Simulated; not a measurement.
**FH2NOSi (SMILES N=[Si](O)F): density, localisation and related maps**

Input file:

```
crystal:
  periodic: [false, false, false]
  atoms:
    - { symbol: "N", position_ang: [-0.35164, 1.17237, -0.70046] }
    - { symbol: Si, position_ang: [-0.08335, -0.31017, -0.14217] }
    - { symbol: O, position_ang: [0.6612, -0.57398, 1.25055] }
    - { symbol: F, position_ang: [-0.36802, -1.80974, -0.60894] }
    - { symbol: H, position_ang: [-0.81826, 1.35932, -1.57403] }
    - { symbol: H, position_ang: [0.96006, 0.16219, 1.77505] }
basis:
  gaussian: { orbitals: def2-TZVP }
hamiltonian:
  xc: pbe0
  dispersion: d4
relax:
  f_tol: 0.015
  max_steps: 40
output:
  orbitals: {}
```

Run with:

```sh
dft run input.yaml --threads 2 --pin off --max-ram 3072MiB --backend cpu --events-out ev --progress --plain --runs-dir out
```

The fields are those of the relaxed geometry.

Computed with RKS PBE0-D4/def2-TZVP.

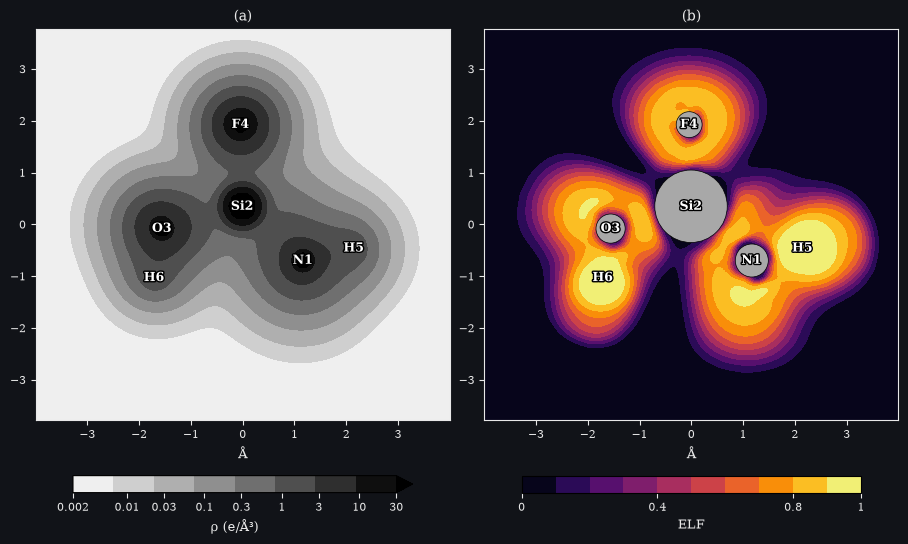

Figure 1. (a) total electron density; (b) ELF on the molecular plane. Grey discs cover the atomic cores in the ELF map.

What does the map show?

- The section cuts through N, Si, O, F and H sites.
- Si–N (1.57 Å): the density is about 1.4 e/Å³ at the midpoint; the ELF peaks at about 0.85 between the atoms, as expected for a polar covalent bond.
- Si–F (1.58 Å): the density is about 1.2 e/Å³ at the midpoint; the ELF peaks at about 0.85 in the valence shell of F, 0.6 Å from its nucleus, and is about 0.50 at the midpoint.
- Si–O (1.61 Å): ρ is about 1.3 e/Å³ halfway; the ELF peaks at about 0.90 between the atoms: a shared but strongly polarised pair.
- O–H (0.96 Å): ρ at the midpoint is about 3.8 e/Å³; the ELF climbs to about 1 towards the hydrogen, as it does in any bond to H: a covalent bond by its length.
- N–H (1.01 Å): ρ at the midpoint is about 2.8 e/Å³; the ELF climbs to about 1 towards the hydrogen (an ordinary covalent bond to hydrogen).
- The ELF also peaks beside N1, O3 and F4, away from the bonds: lone-pair regions.

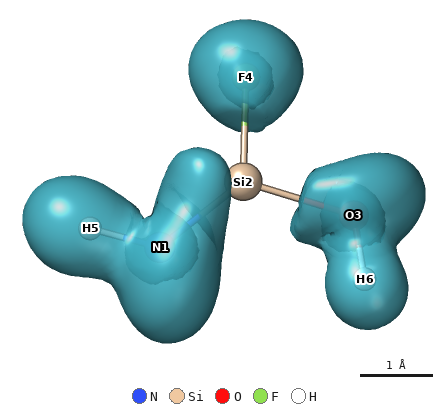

Figure 2. Isosurface of the electron localisation function at 0.75 (cyan), seen at a tilt. Only the valence region is drawn (cores and ρ < 0.01 e/Å³ removed).

Identify the bonds, lone pairs and shells in this picture.

The ELF exceeds this value in one region wrapped around F (its lone pairs, merged into a ring or cap), one joined region spread over several atoms (H, N, Si), in which their bonds and any lone pairs are merged and one joined region spread over several atoms (H, O), in which their bonds and any lone pairs are merged.

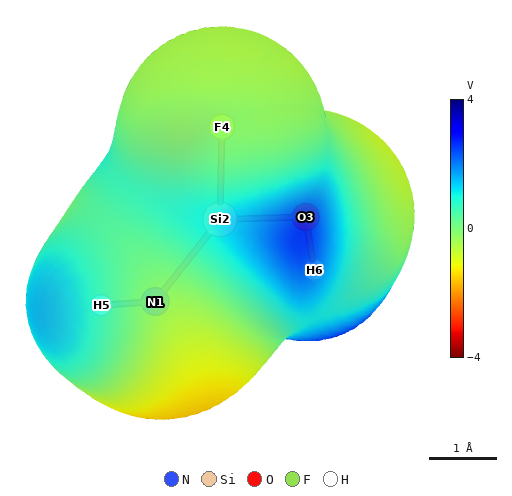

Figure 3. The electrostatic potential painted on the density surface at 0.002 e/bohr³, seen at a tilt; red is negative and blue positive.

Describe the electrostatic potential map.

The most negative region (about −1.7 V) lies over N1, the most positive (about +3.2 V) over H6. N1 is a likely acceptor of a hydrogen bond.

Run time: the PBE0-D4/def2-TZVP relaxation behind this (6 atoms in its input) took 20 s of wall time on 2 threads of Arm Neoverse V1, with a peak memory of 0.23 GiB. The host was shared with other jobs. The program was a development build.
